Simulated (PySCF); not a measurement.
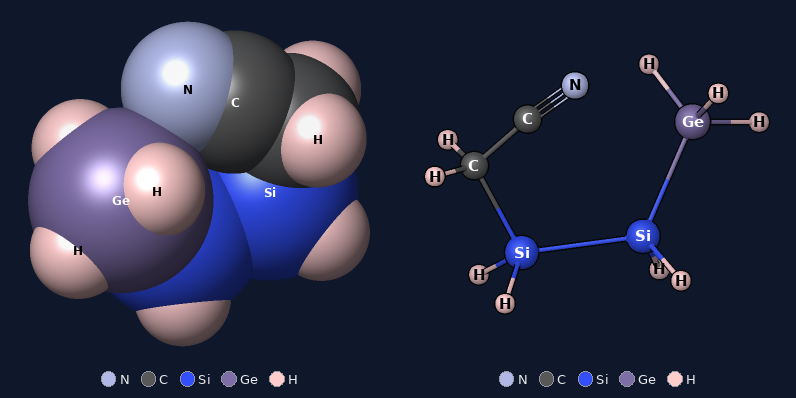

Two views of one molecule.

Computed geometry: GFN2-xTB optimisation. No frequency run is at hand to confirm it as a minimum.

Description:

Formula C₂H₉GeNSi₂. Its SMILES string is `N#CC[SiH2][SiH2][GeH3]`. Among its groups: nitrile, Si–H bond. The point group is C1. Coordination: 1 C linear; 1 C tetrahedral; 2 Si tetrahedral; 1 Ge tetrahedral.

More results for the same structure follow; atom numbers are the same in all pictures, views and colours differ.

### Dipole moment

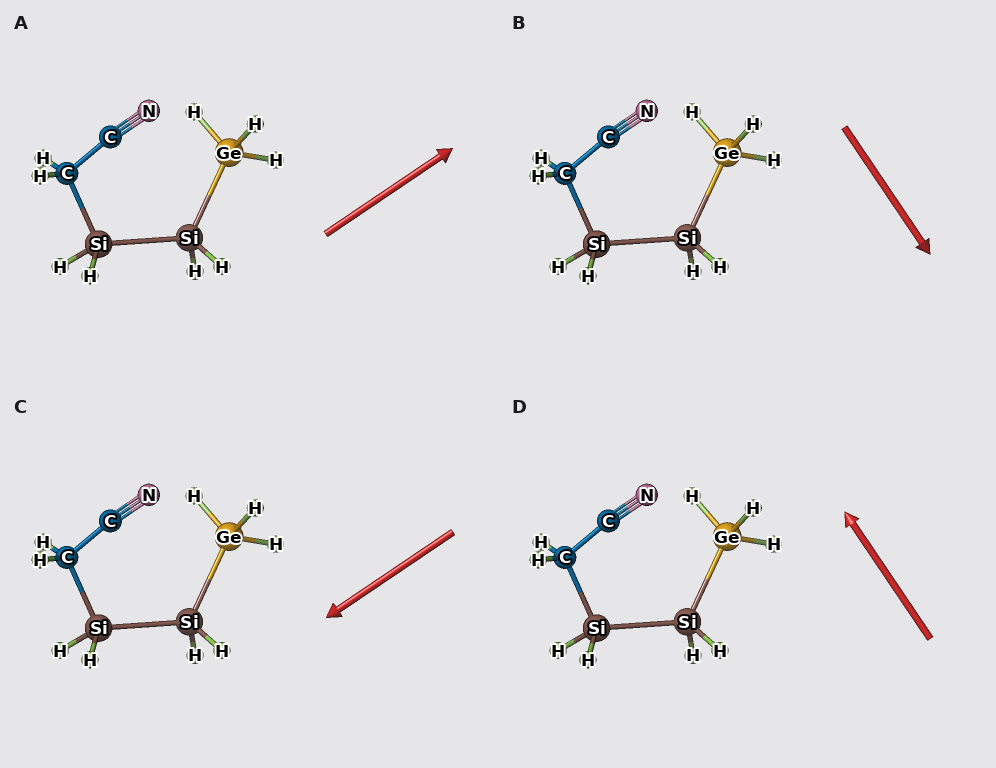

The same molecule four times, each with an arrow. No frequency run is at hand to confirm it as a minimum. Method: B3LYP/def2-SVPD, gas phase (PySCF 2.14.0).

> Which arrow points along the dipole moment, from the negative to the positive end?

C. The dipole moment is 3.61 D.

### Excitation

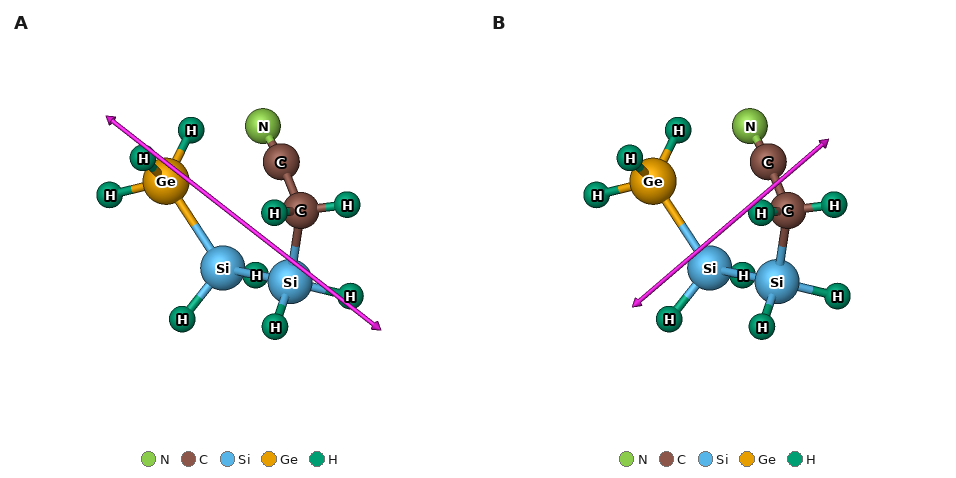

The double arrows show the directions of two transition dipoles from the ground state (lengths mean nothing). No frequency run is at hand to confirm it as a minimum. Properties computed with TDDFT B3LYP/def2-SVPD, vertical, gas phase, core orbitals frozen in the response (PySCF 2.14.0).

> One belongs to singlet state 1 and one to singlet state 6. Which is which?

A: state 1, 6.30 eV (197 nm), oscillator strength 0.100, mainly HOMO → LUMO (weight 0.80).
B: state 6, 7.05 eV (176 nm), oscillator strength 0.018, mainly HOMO−3 → LUMO (weight 0.71).

### Polarisability

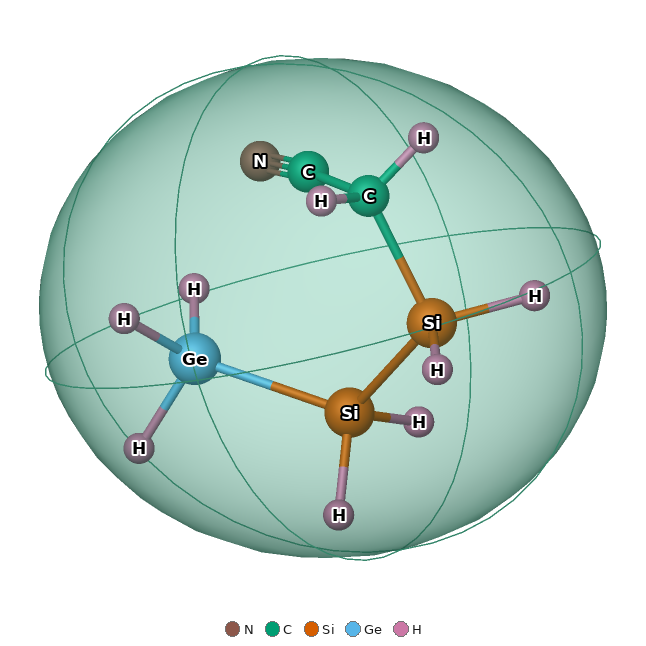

The ellipsoid shows the static dipole polarisability: its half-axes are proportional to the principal values. No frequency run is at hand to confirm it as a minimum. Computed with B3LYP/def2-SVPD (PySCF 2.14.0).

> Give the principal values, the mean and the anisotropy.

Principal values 92.9, 112.9, 144.4 bohr³; mean 116.8 bohr³ (17.30 Å³); anisotropy 45.0 bohr³, so the longest axis is 1.55 times the shortest.

The geometry is semi-empirical. Around Ge, Si such bond lengths and angles can be off by a tenth of an ångström or more and by several degrees, and values that hang on the shape move with them.

Cost: the TDDFT B3LYP/def2-SVPD run behind this (15 atoms in its input) took 92 s on one thread of Arm Neoverse N1, with a peak memory of 0.92 GiB. The host was shared with other jobs.
